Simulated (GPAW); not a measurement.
# Pb chain with a Cu atom bridging one bond: current against bias, fitted and tested on a withheld row

System: Pb chain with a Cu atom bridging one bond, 12 Pb and 1 Cu in the cell. Cell as run: a = 9.000, b = 9.000, c = 35.000 Å, angles 90.0, 90.0, 90.0°, 13 atoms. From the study “A Pb chain with a Cu atom bridging one bond: relaxation, then transmission at several levels”.

Method: GPAW LCAO, PAW setups; relaxation of the junction within the symmetry of its start, lead ends held; GPAW LCAO, PAW setups; Landauer transmission from Green's functions with principal layers (ASE), zero bias (GPAW 26.7.0). Settings shared by all rows: DZP basis, PBE, grid spacing 0.2 Å, smearing width 0.1 eV, energies (-2, 2, 0.025) eV, broadening 0.0001 eV, 1×1×2 SCF mesh, 13 k-points along the leads, period 8.7 Å, temperature 300 K. The leads kept an estimated spacing and the cell its length, so the junction may be under some tension or compression. The geometry comes from the orbital basis, which tends to overbind, and kept the symmetry of the start, so a structure of lower symmetry may lie lower. The run had no spin polarisation, so a magnetic state, which chains and small molecules with open shells often have, wasn't tested. Spin-orbit coupling is left out, which matters for the heavy atoms here. The currents use the zero-bias T(E) throughout, which holds only while the bias is small against the distance to the nearest feature.

Current through one cell, from the zero-bias transmission. not self-consistent under bias; the bias window is split evenly.

The table, with one value held back:

```csv
bias (V),current (μA)
0.1,20.1
0.2,40.2
0.5,99.8
1,?
1.5,281.1
2,354.0
```

Q: Fit the rows given and predict the current at bias = 1 V.

**Law.** With a transmission fixed at zero bias and a window split evenly, the current is odd in the bias: the first term is the conductance and the next ones follow the change of the transmission across the window. In symbols, I = c1 V + c3 V³ + c5 V⁵, with current in μA.

**Fit.** Least squares on 5 rows gives c1 = 201.162, c3 = -6.2145 and c5 = 0.043491.

```csv
bias (V),computed,fit,computed − fit
0.1,20.1,20.11,-0.01
0.2,40.2,40.18,0.02
0.5,99.8,99.81,-0.01
1.5,281.1,281.10,0.00
2,354.0,354.00,0.00
```

In this fit the linear term is a conductance of 2.6 G₀ (G₀ = 77.48 μS).

**Prediction.** At bias = 1 V the law predicts 194.99 μA. The computed value is 196.4 μA, 1.41 above the prediction (0.7 % of it). The row lies between fitted rows, so this is an interpolation.

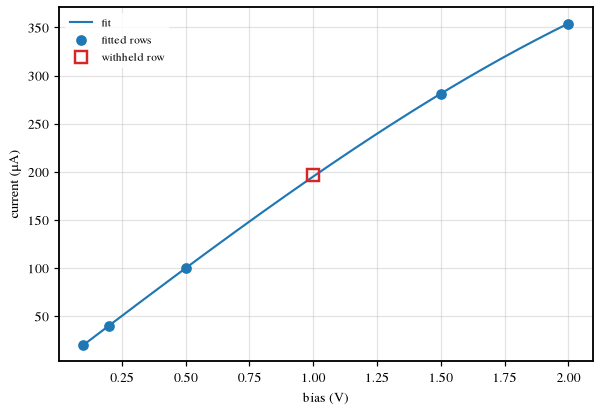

The rows, the fitted law and the withheld row.

Measured cost: 57 s on 1 thread of Intel Xeon 6975P-C (Granite Rapids), shared host (GPAW, transmission, PBE, LCAO, CuPb12, 13 atoms, k-mesh 1×1×2, basis dzp, transverse mesh 1×1).

[Logs are printed without paths, hosts, clocks, repeated set-up lines and the standing remarks that a program may print on its own settings, such as how far it seeks lower states.]

[Hosts, paths, dates, database ids (printed as entryN), source tags and the programs' standing remarks are cut or masked in the printed files.]
